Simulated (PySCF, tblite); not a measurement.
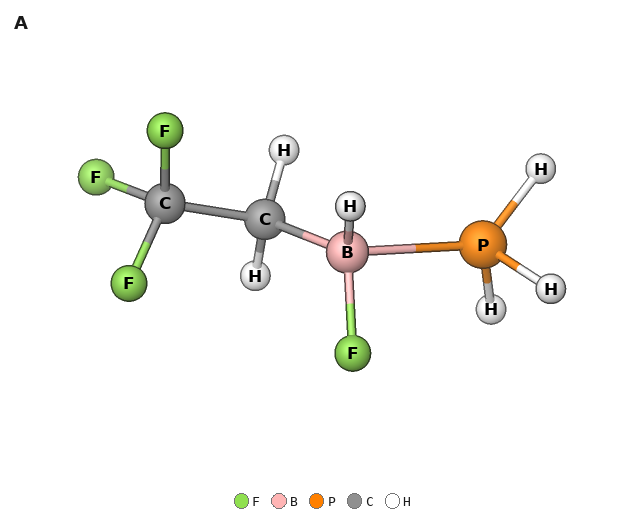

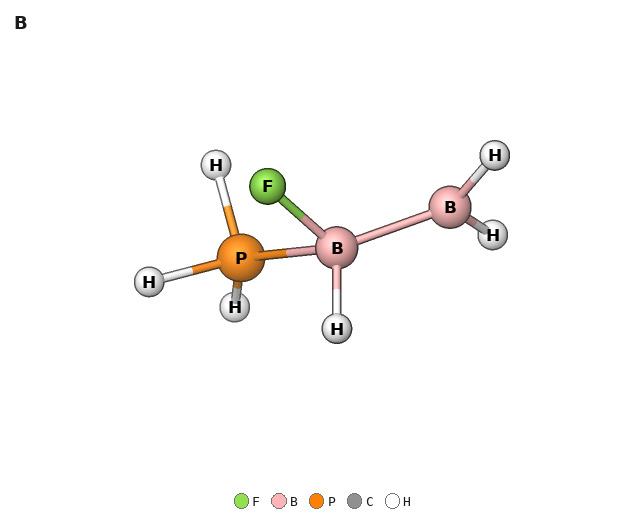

Two related species, optimised with GFN2-xTB; properties computed with PySCF 2.14.0. Both: charge 0, singlet.

Identify both.

A is C2H6BF4P (F[B@@H-]([PH3+])CC(F)(F)F), B is B2FH6P (B[B@@H-](F)[PH3+]).

Compare them. With ωB97X-D/def2-SVPD: dipole moment (D), HOMO–LUMO gap (eV), HOMO energy (Kohn–Sham orbital) (eV), lowest vertical singlet excitation (eV), mean static polarisability (bohr³). With PBE0/pcSseg-1: shielding of P (ppm), Hirshfeld charge of P (e), IAO charge of P (e). With GFN2-xTB: mean P–B length (Å), mean P–H length (Å).

| quantity | A | B |
| --- | --- | --- |
| dipole moment (D) | 7.07 | 4.25 |
| HOMO–LUMO gap (eV) | 11.94 | 9.83 |
| HOMO energy (Kohn–Sham orbital) (eV) | −10.52 | −9.35 |
| lowest vertical singlet excitation (eV) | 7.41 | 4.53 |
| mean static polarisability (bohr³) | 69.1 | 58.6 |
| shielding of P (ppm) | 513.9 | 518.1 |
| Hirshfeld charge of P (e) | 0.30 | 0.29 |
| IAO charge of P (e) | 0.47 | 0.50 |
| mean P–B length (Å) | 2.039 | 2.008 |
| mean P–H length (Å) | 1.380 | 1.385 |

Each is one conformer, and GFN2-xTB frequency runs at these geometries show minima.

The geometry is semi-empirical. Around B, P such bond lengths and angles can be off by a tenth of an ångström or more and by several degrees, and values that hang on the shape move with them.

Wall-clock times with 10 to 14 atoms in the input: PBE0/pcSseg-1 NMR shielding in PySCF (2 runs), 11 to 44 s each; TDDFT wB97X-D/def2-SVPD in PySCF (2 runs), 17 s to 1.7 min each. They ran on one thread of Arm Neoverse V1. The times give a sense of scale, and aren't a controlled comparison. The hosts were shared, so the times are rough.
